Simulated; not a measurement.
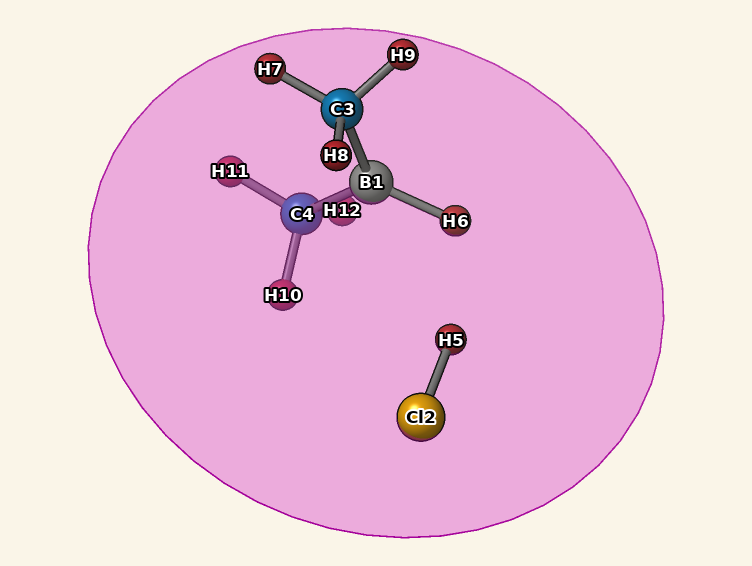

A disc through the centre of mass is drawn in. Depth is shown by fading: the farther an atom, the more it takes the colour of the background. The computed geometry is a stationary point of PBE0-D4/def2-TZVP, a saddle point of order 1.

Question: Is the plane of the disc a mirror plane of the structure?

Answer: Yes. The reflection leaves B1, Cl2, H5, H6 in place and moves C3 ↔ C4; H7 ↔ H11; H8 ↔ H10; H9 ↔ H12. The point group is Cs.

Timing: a run of the PBE0-D4/def2-TZVP calculation behind this (12 atoms in its input) took 94 s (wall time) on 4 threads of Arm Neoverse V1. The host was shared with other jobs. The program was a development build.
